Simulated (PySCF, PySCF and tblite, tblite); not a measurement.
# C6H9O+: a scan of pyramidal angle

Aim: follow energy and NMR parameters of C6H9O+ (`C#CC1C[O+](C)C1`) along pyramidal angle.

Programs: PySCF 2.14.0 with density-fitted response routines of our own, and tblite 0.8.0. All values are computed, except where a source is named. Atoms count from 0 throughout.

## (1) The starting structure

16 atoms, charge 1, multiplicity 1; geometry from: force field or distance geometry start.

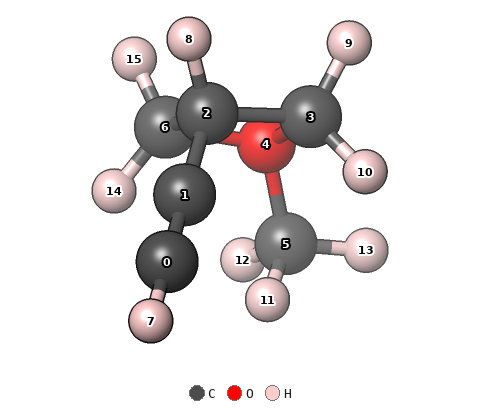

The starting geometry (carbon dark grey, oxygen red, hydrogen pink), atoms numbered.

## (2) GFN2-xTB relaxation, start minimum

Job settings and geometry (Å):

```
{"job": {"xc": "GFN2-xTB", "basis": "xTB", "kind": "relax"}, "charge": 1, "multiplicity": 1}
C      2.775000     0.760900    -0.136100
C      1.825100     0.034100    -0.304300
C      0.714700    -0.865100    -0.486600
C     -0.205000    -1.047600     0.713600
O     -1.218100    -0.287700     0.085900
C     -1.485000     0.976800     0.663000
C     -0.518400    -0.241100    -1.167300
H      3.618300     1.407600     0.002700
H      1.012600    -1.814500    -0.947700
H     -0.544300    -2.086200     0.889500
H      0.136400    -0.639400     1.673200
H     -0.574100     1.573800     0.773300
H     -2.203200     1.521900     0.053300
H     -1.925200     0.827800     1.649800
H     -0.407400     0.770900    -1.578600
H     -1.009000    -0.883200    -1.895000
```

On the command line:

```console
OMP_NUM_THREADS=1 python ens_run.py task.json out
```

One launch serves the whole session.

Log:

```text
step      E/eV     max force
  0    -569.86320    2.076
  1    -569.93837    2.307
  2    -569.91869    3.332
  3    -569.97499    0.293
  4    -569.97913    0.263
  5    -569.98682    0.321
  6    -569.98937    0.190
  7    -569.99118    0.095
  8    -569.99209    0.079
  9    -569.99291    0.085
 10    -569.99352    0.072
 11    -569.99400    0.055
 12    -569.99438    0.049
 13    -569.99481    0.076
 14    -569.99530    0.074
 15    -569.99576    0.059
 16    -569.99615    0.055
 17    -569.99649    0.052
 18    -569.99684    0.066
 19    -569.99715    0.047
 20    -569.99735    0.036
 21    -569.99749    0.032
 22    -569.99764    0.038
 23    -569.99782    0.039
 24    -569.99798    0.033
 25    -569.99810    0.024
 26    -569.99819    0.036
 27    -569.99829    0.042
 28    -569.99839    0.033
 29    -569.99848    0.027
 30    -569.99857    0.026
 31    -569.99867    0.036
 32    -569.99878    0.036
 33    -569.99888    0.024
 34    -569.99897    0.023
 35    -569.99905    0.022
 36    -569.99913    0.029
 37    -569.99921    0.025
 38    -569.99928    0.021
 39    -569.99936    0.026
 40    -569.99945    0.036
 41    -569.99956    0.040
 42    -569.99968    0.032
 43    -569.99981    0.030
 44    -570.00002    0.041
 45    -570.00044    0.066
 46    -570.00133    0.103
 47    -570.00312    0.143
 48    -570.00477    0.185
 49    -570.00707    0.135
 50    -570.01046    0.162
 51    -570.01266    0.154
 52    -570.01410    0.175
 53    -570.01416    0.284
 54    -570.01644    0.133
 55    -570.01720    0.063
 56    -570.01788    0.088
 57    -570.01835    0.080
 58    -570.01874    0.044
 59    -570.01917    0.055
 60    -570.01956    0.078
 61    -570.01980    0.054
 62    -570.01999    0.076
 63    -570.02013    0.045
 64    -570.02022    0.017
 65    -570.02026    0.013
 66    -570.02028    0.016
 67    -570.02028    0.009
 68    -570.02029    0.005
 69    -570.02029    0.004
 70    -570.02029    0.004
 71    -570.02030    0.005
 72    -570.02030    0.004
 73    -570.02030    0.005
 74    -570.02031    0.006
 75    -570.02032    0.005
 76    -570.02032    0.004
 77    -570.02033    0.004
 78    -570.02033    0.004
 79    -570.02033    0.004
 80    -570.02033    0.004
 81    -570.02034    0.004
 82    -570.02034    0.003
 83    -570.02034    0.003
 84    -570.02034    0.003
 85    -570.02034    0.004
 86    -570.02035    0.004
 87    -570.02035    0.004
 88    -570.02035    0.005
 89    -570.02036    0.005
 90    -570.02036    0.006
 91    -570.02037    0.006
 92    -570.02037    0.004
 93    -570.02037    0.002
```

Relaxing gained 0.157 eV and moved the atoms by 0.46 Å on average (rms).

## (3) Relaxed scan, pyramidal angle

Job settings and geometry (Å):

```
{"job": {"xc": "GFN2-xTB", "basis": "xTB", "coordinate": [["t", [6, 3, 5, 4], 0.3333333333333333], ["t", [3, 5, 6, 4], 0.3333333333333333], ["t", [5, 6, 3, 4], 0.3333333333333333]], "kind": "drive"}, "charge": 1, "multiplicity": 1}
C      3.091399     0.410600    -0.342647
C      2.049383    -0.172331    -0.419563
C      0.772622    -0.845062    -0.495250
C     -0.063615    -0.849796     0.799768
O     -1.209832    -0.284584     0.079664
C     -1.895670     0.825310     0.673079
C     -0.383905    -0.028599    -1.105257
H      4.020055     0.898924    -0.288450
H      0.894142    -1.832633    -0.941918
H     -0.323181    -1.817856     1.229434
H      0.314924    -0.175592     1.570087
H     -1.214524     1.644793     0.913066
H     -2.653492     1.163801    -0.034070
H     -2.384149     0.467467     1.579848
H     -0.156213     1.031453    -1.230400
H     -0.865545    -0.426952    -1.998803
```

Log:

```text
point  coordinate     E/eV
  0     36.200     -570.02033
  1     43.900     -569.93746
```

## (4) Relaxed scan, pyramidal angle

job is that of step 3.

Log:

```text
point  coordinate     E/eV
  0     27.300     -569.93998
  1     14.600     -569.73788
  2      0.300     -569.61200
  3    -14.100     -569.68422
  4    -26.800     -569.84355
  5    -35.600     -569.89231
  6    -42.700     -569.90239
```

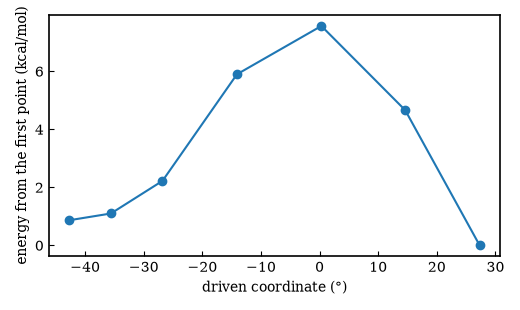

Energy along the scan.

## (5) Shieldings, coordinate held at -42.7: B3LYP/pcSseg-1

Job settings and geometry (Å):

```
{"job": {"kind": "nmr", "xc": "B3LYP", "basis": "pcSseg-1", "every": 1, "pop": false}, "charge": 1, "multiplicity": 1}
C      3.265784     0.040705    -0.478304
C      2.121476    -0.305542    -0.516873
C      0.726798    -0.693310    -0.535569
C      0.036575    -0.630544     0.832909
O     -0.629074     0.650750     0.487752
C     -2.057204     0.573193     0.660245
C     -0.240405     0.430861    -0.927722
H      4.277165     0.324241    -0.459726
H      0.606334    -1.628578    -1.083023
H     -0.685382    -1.423659     1.022349
H      0.689991    -0.492970     1.697085
H     -2.495389     1.470725     0.219624
H     -2.482539    -0.316364     0.195628
H     -2.264960     0.572552     1.731751
H      0.208845     1.337089    -1.339376
H     -1.087465     0.115413    -1.535742
```

Log:

```text
coarse grid: 13184 points
cycle   1  E = -308.7178702633  dE =  1.259e+00  |g| = 4.646e-01  |ddm| = 3.618e+00
cycle   2  E = -308.6912600185  dE =  2.661e-02  |g| = 5.510e-01  |ddm| = 1.142e+00
cycle   3  E = -308.7612875663  dE = -7.003e-02  |g| = 1.933e-01  |ddm| = 6.195e-01
cycle   4  E = -308.7695287785  dE = -8.241e-03  |g| = 6.593e-02  |ddm| = 1.654e-01
cycle   5  E = -308.7705419226  dE = -1.013e-03  |g| = 1.329e-02  |ddm| = 4.986e-02
cycle   6  E = -308.7705741614  dE = -3.224e-05  |g| = 6.006e-03  |ddm| = 1.219e-02
cycle   7  E = -308.7705802119  dE = -6.050e-06  |g| = 1.604e-03  |ddm| = 4.028e-03
final grid: 126808 points
cycle   8  E = -308.8405208375  dE = -3.258e-05  |g| = 1.005e-02  |ddm| = 3.964e-02
cycle   9  E = -308.8404925530  dE =  2.828e-05  |g| = 1.648e-02  |ddm| = 1.330e-02
cycle  10  E = -308.8405390762  dE = -4.652e-05  |g| = 1.571e-03  |ddm| = 8.117e-03
cycle  11  E = -308.8405396136  dE = -5.374e-07  |g| = 3.444e-04  |ddm| = 1.282e-03
cycle  12  E = -308.8405396283  dE = -1.468e-08  |g| = 2.400e-04  |ddm| = 3.744e-04
cycle  13  E = -308.8405396423  dE = -1.399e-08  |g| = 3.377e-05  |ddm| = 1.741e-04
cycle  14  E = -308.8405396425  dE = -2.537e-10  |g| = 9.461e-06  |ddm| = 4.239e-05
converged SCF energy = -308.8405396425

GIAO shielding tensors (ppm)
atom      isotropic    diamagn.    paramagn.     s11        s22        s33       span
  0 C       93.037     256.619    -163.581     19.489     20.083    239.541    220.052
  1 C      104.381     257.946    -153.566      6.901     11.696    294.546    287.645
  2 C      157.527     252.339     -94.811    146.708    158.203    167.672     20.964
  3 C       71.525     250.725    -179.200     24.078     40.585    149.913    125.834
  4 O      304.124     399.723     -95.599    256.900    312.767    342.705     85.805
  5 C      100.905     244.855    -143.950     57.086     69.185    176.445    119.358
  6 C       71.678     250.766    -179.088     24.096     40.712    150.227    126.132
  7 H       29.168      33.102      -3.934     24.401     24.487     38.616     14.215
  8 H       27.879      27.647       0.232     21.446     28.723     33.469     12.023
  9 H       25.965      31.120      -5.155     22.245     26.268     29.381      7.136
 10 H       25.639      29.114      -3.476     21.786     25.718     29.412      7.626
 11 H       27.189      26.929       0.260     23.574     24.486     33.508      9.934
 12 H       27.683      29.064      -1.381     25.176     25.296     32.577      7.401
 13 H       27.187      26.921       0.266     23.564     24.482     33.514      9.951
 14 H       25.647      29.102      -3.456     21.808     25.698     29.434      7.626
 15 H       25.972      31.140      -5.168     22.240     26.292     29.384      7.144
```

Wall time 39 s (1 thread of Arm Neoverse N1, shared host); peak memory 0.91 GiB.

In short: HOMO -11.83 eV, LUMO -5.02 eV.

Orbitals, density, ELF and potential are computed afterwards from the orbital file.

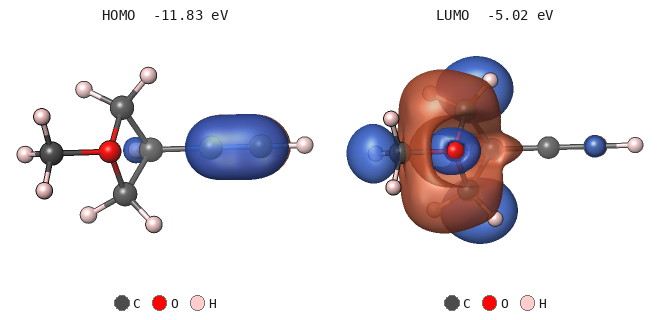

Frontier orbitals at B3LYP/pcSseg-1; each surface holds 70 % of the orbital's density, blue and red mark the sign.

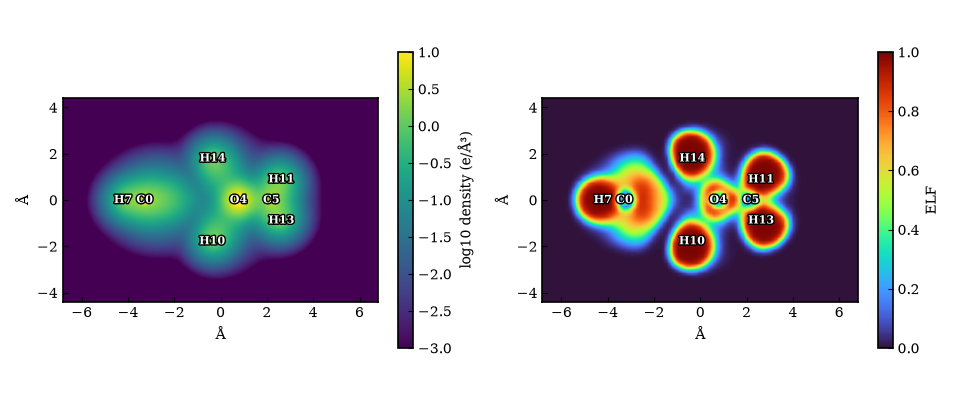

Density (left) and ELF (right) in a plane through or near 8 of the atoms.

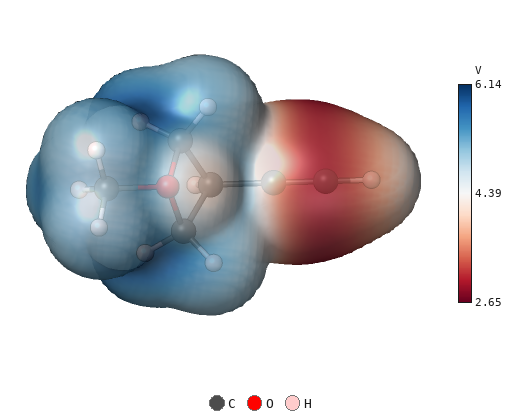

The potential that a unit positive charge feels on the 0.002 e/bohr³ surface, from 2.65 V near C0 to 6.14 V near H12.

## (6) Shieldings, coordinate held at 0.3: B3LYP/pcSseg-1

Job settings and geometry (Å):

```
{"job": {"kind": "nmr", "xc": "B3LYP", "basis": "pcSseg-1", "every": 1, "pop": false}, "charge": 1, "multiplicity": 1}
C      3.205218     0.274413    -0.427905
C      2.124282    -0.237066    -0.465594
C      0.803314    -0.824645    -0.494812
C      0.032287    -0.752069     0.845727
O     -0.920921     0.127701     0.208465
C     -2.077113     0.812194     0.698795
C     -0.296422     0.085285    -1.094042
H      4.164907     0.701876    -0.406384
H      0.844633    -1.822578    -0.932714
H     -0.431913    -1.681858     1.183452
H      0.566604    -0.267899     1.667299
H     -1.807821     1.803425     1.073026
H     -2.793058     0.902556    -0.118591
H     -2.512651     0.215008     1.500274
H      0.041643     1.069077    -1.429763
H     -0.944731    -0.375077    -1.843516
```

Log:

```text
coarse grid: 13184 points
cycle   1  E = -308.7265312150  dE =  1.273e+00  |g| = 4.357e-01  |ddm| = 3.582e+00
cycle   2  E = -308.7026125043  dE =  2.392e-02  |g| = 5.214e-01  |ddm| = 1.062e+00
cycle   3  E = -308.7652437723  dE = -6.263e-02  |g| = 1.808e-01  |ddm| = 5.602e-01
cycle   4  E = -308.7724964365  dE = -7.253e-03  |g| = 6.197e-02  |ddm| = 1.568e-01
cycle   5  E = -308.7733920859  dE = -8.956e-04  |g| = 1.250e-02  |ddm| = 4.566e-02
cycle   6  E = -308.7734221664  dE = -3.008e-05  |g| = 4.466e-03  |ddm| = 1.287e-02
cycle   7  E = -308.7734255508  dE = -3.384e-06  |g| = 1.236e-03  |ddm| = 3.449e-03
final grid: 126808 points
cycle   8  E = -308.8431961278  dE = -3.453e-05  |g| = 8.622e-03  |ddm| = 3.268e-02
cycle   9  E = -308.8431843991  dE =  1.173e-05  |g| = 1.216e-02  |ddm| = 1.169e-02
cycle  10  E = -308.8432098175  dE = -2.542e-05  |g| = 1.571e-03  |ddm| = 6.745e-03
cycle  11  E = -308.8432103314  dE = -5.139e-07  |g| = 3.621e-04  |ddm| = 1.255e-03
cycle  12  E = -308.8432103539  dE = -2.250e-08  |g| = 1.986e-04  |ddm| = 3.583e-04
cycle  13  E = -308.8432103635  dE = -9.594e-09  |g| = 2.678e-05  |ddm| = 1.447e-04
cycle  14  E = -308.8432103637  dE = -1.705e-10  |g| = 7.244e-06  |ddm| = 3.377e-05
converged SCF energy = -308.8432103637

GIAO shielding tensors (ppm)
atom      isotropic    diamagn.    paramagn.     s11        s22        s33       span
  0 C       92.119     256.348    -164.229     18.758     21.616    235.984    217.226
  1 C      104.751     257.434    -152.682      8.557     10.026    295.670    287.114
  2 C      154.421     255.284    -100.862    143.983    153.053    166.227     22.245
  3 C       79.149     248.436    -169.287     29.038     60.043    148.366    119.328
  4 O      334.771     405.178     -70.407    216.398    361.701    426.213    209.815
  5 C      112.199     243.383    -131.184     73.105     77.062    186.430    113.325
  6 C       79.225     248.435    -169.210     29.226     60.081    148.368    119.142
  7 H       29.117      32.952      -3.835     24.365     24.552     38.434     14.068
  8 H       27.545      27.809      -0.264     21.863     27.897     32.873     11.010
  9 H       25.758      29.637      -3.879     22.695     25.119     29.460      6.765
 10 H       26.024      29.878      -3.854     22.149     26.231     29.692      7.543
 11 H       27.141      27.714      -0.574     23.284     24.878     33.260      9.976
 12 H       27.500      27.083       0.418     23.980     24.753     33.768      9.788
 13 H       27.504      27.094       0.410     23.993     24.747     33.772      9.779
 14 H       26.029      29.873      -3.845     22.155     26.237     29.695      7.540
 15 H       25.763      29.633      -3.870     22.703     25.124     29.462      6.759
```

Wall time 30 s (1 thread of Arm Neoverse N1, shared host); peak memory 0.82 GiB.

This run: HOMO -11.79 eV, LUMO -4.97 eV.

## (7) Shieldings, coordinate held at 43.9: B3LYP/pcSseg-1

Job settings and geometry (Å):

```
{"job": {"kind": "nmr", "xc": "B3LYP", "basis": "pcSseg-1", "every": 1, "pop": false}, "charge": 1, "multiplicity": 1}
C      2.615276     0.864554    -0.073806
C      1.755197     0.056619    -0.273252
C      0.685911    -0.892923    -0.499256
C     -0.240991    -1.109390     0.702884
O     -1.323074    -0.294236     0.093370
C     -1.323140     1.033923     0.661970
C     -0.556331    -0.304854    -1.178815
H      3.393769     1.551325     0.087869
H      1.084193    -1.800153    -0.954240
H     -0.607723    -2.131514     0.813540
H      0.088379    -0.720767     1.665599
H     -0.322328     1.467588     0.675452
H     -1.996503     1.651442     0.065821
H     -1.719456     0.961854     1.675840
H     -0.463416     0.685547    -1.622054
H     -1.057572    -0.983529    -1.871302
```

Log:

```text
coarse grid: 13184 points
cycle   1  E = -308.7196105521  dE =  1.259e+00  |g| = 4.601e-01  |ddm| = 3.625e+00
cycle   2  E = -308.6918181741  dE =  2.779e-02  |g| = 5.512e-01  |ddm| = 1.098e+00
cycle   3  E = -308.7604834062  dE = -6.867e-02  |g| = 1.958e-01  |ddm| = 5.980e-01
cycle   4  E = -308.7690910258  dE = -8.608e-03  |g| = 6.432e-02  |ddm| = 1.625e-01
cycle   5  E = -308.7700592989  dE = -9.683e-04  |g| = 1.210e-02  |ddm| = 4.967e-02
cycle   6  E = -308.7700862972  dE = -2.700e-05  |g| = 5.506e-03  |ddm| = 1.206e-02
cycle   7  E = -308.7700915238  dE = -5.227e-06  |g| = 1.529e-03  |ddm| = 3.813e-03
final grid: 126808 points
cycle   8  E = -308.8400148677  dE = -3.649e-05  |g| = 1.026e-02  |ddm| = 3.748e-02
cycle   9  E = -308.8399861808  dE =  2.869e-05  |g| = 1.668e-02  |ddm| = 1.350e-02
cycle  10  E = -308.8400342974  dE = -4.812e-05  |g| = 1.612e-03  |ddm| = 8.067e-03
cycle  11  E = -308.8400348515  dE = -5.541e-07  |g| = 3.289e-04  |ddm| = 1.302e-03
cycle  12  E = -308.8400348631  dE = -1.165e-08  |g| = 2.379e-04  |ddm| = 3.522e-04
cycle  13  E = -308.8400348768  dE = -1.367e-08  |g| = 4.351e-05  |ddm| = 1.796e-04
cycle  14  E = -308.8400348772  dE = -4.244e-10  |g| = 9.995e-06  |ddm| = 4.550e-05
converged SCF energy = -308.8400348772

GIAO shielding tensors (ppm)
atom      isotropic    diamagn.    paramagn.     s11        s22        s33       span
  0 C       92.537     257.115    -164.577     19.736     22.556    235.321    215.585
  1 C      101.986     261.091    -159.105      5.422      6.742    293.796    288.374
  2 C      154.896     252.528     -97.632    145.351    150.323    169.015     23.664
  3 C       76.348     251.461    -175.114     25.337     54.181    149.525    124.188
  4 O      294.930     398.948    -104.017    252.584    288.141    344.066     91.482
  5 C      100.467     248.326    -147.859     59.763     67.398    174.241    114.478
  6 C       76.392     251.459    -175.067     25.501     54.192    149.483    123.983
  7 H       29.052      33.303      -4.251     24.447     24.461     38.249     13.802
  8 H       27.760      27.559       0.200     21.639     27.859     33.781     12.142
  9 H       25.234      28.781      -3.546     22.291     24.669     28.743      6.452
 10 H       26.440      30.304      -3.864     22.371     26.235     30.713      8.342
 11 H       26.163      30.961      -4.798     22.427     26.552     29.509      7.081
 12 H       27.227      27.918      -0.691     23.876     24.741     33.066      9.190
 13 H       27.233      27.936      -0.703     23.884     24.747     33.066      9.182
 14 H       26.446      30.300      -3.854     22.378     26.241     30.721      8.343
 15 H       25.237      28.774      -3.537     22.297     24.672     28.741      6.444
```

Run time: 30 s. Hardware: 1 thread of Arm Neoverse N1, shared host; peak memory 0.82 GiB.

In short: HOMO -12.08 eV, LUMO -5.00 eV.

(Continued in part 2 of 4.)
